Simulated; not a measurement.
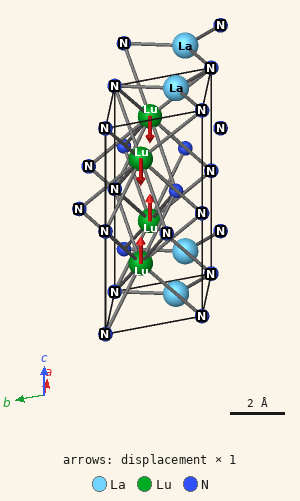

This is a relaxation of a crystal of LaLu2N3 (a generated structure, set up in P-6m2) (coarse preliminary run). The starting structure is drawn; red arrows show the displacements (the part carried along by the change of the cell is left out), at their true length.

Style: ball-and-stick. Shown: the cell of the calculation, repeated 2 × 1 × 1 with one cell outlined, from a free direction.

Computed with DFT PBE, scalar-relativistic, plane waves, PAW. Settings: plane-wave cutoff 420 eV; k-point mesh 6 × 6 × 2; occupations gaussian; smearing width 0.1 eV; no spin polarisation; cell and atoms relaxed; force threshold 0.04 eV/Å; at most 70 steps.

Which element moves most?

Answer. Lutetium: up to 1.11 Å, against 0.00 Å for nitrogen.

What did the optimiser do to the structure, and how much energy did it gain?

Answer. After 11 accepted moves (13 points after the start) the energy has fallen by 1101 meV per atom. The largest force component goes from 4.4 to 0.036 eV/Å. The pressure goes from −3.55 to 0.00 GPa. At 2 points the geometry stayed and the basis and grid were re-selected for the new cell (energy shift of 6.1 meV per atom at most each time). The largest moves relative to the cell, 1.11 Å, are those of Lu atoms. N and La stay in place. The volume changes by +5.2 %, with a = b 3.995 → 3.815 Å (−4.5 %), c 8.414 → 9.712 Å (+15.4 %). Near-neighbour distances that change, for instance: Lu–Lu 4.270 → 2.700 Å, Lu–N 3.101 → 4.140 Å, La–Lu 3.101 → 4.140 Å, Lu–N 3.143 → 2.584 Å. Near contacts open, among them: Lu–N (3.10 → 4.14 Å). Among the angles between lasting bonds that change: N–Lu–N 94.4° → 117.0°, Lu–N–Lu 85.6° → 63.0°, Lu–N–Lu 78.9° → 95.2°. The space group stays P-6m2 (No. 187). The run took 2.4 min on 1 thread of Arm Neoverse V2, with other jobs on the host, peak memory 0.4 GiB.

Limits of the set-up: the k-point mesh may be coarse for a cell with partly filled bands.
